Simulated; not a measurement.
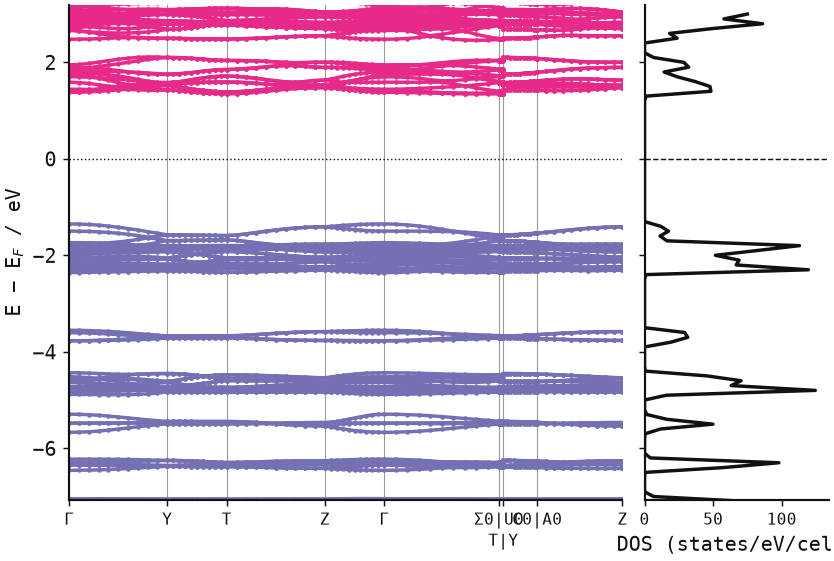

Band structure and density of states. Energies are counted from the Fermi level.

> Which system does the plot belong to?
A. Ti, space group Fm-3m, 1 atom in the cell, fcc type; PBE+SOC
B. S, space group Fddd, 32 atoms in the cell, alpha type; PBE
C. Li, space group Fm-3m, 1 atom in the cell, fcc type; PBE

B. The bands leave a gap. The gap along this path is 2.70 eV, from the valence-band top at Γ to the conduction-band bottom at Σ0; the smallest direct gap, at Γ, is only slightly larger at 2.73 eV. The top valence level at Γ is a single band, not degenerate (spin aside). The next level lies only 0.15 eV lower. The top valence band spans 0.2 eV and the lowest conduction band 0.1 eV.

Computed with an electronic-structure code: DFT PBE, scalar-relativistic, plane waves, PAW, no spin polarisation, 4×4×4 k mesh, Gaussian smearing of 0.05 eV.

Wall time of the runs: PBE single point with spin-orbit coupling, 12 s on 4 threads; PBE single point (2 runs), 36 s to 4.5 min each on 2 to 8 threads. The processor wasn't recorded. Each time covers all that its run computed. The program was a development build.
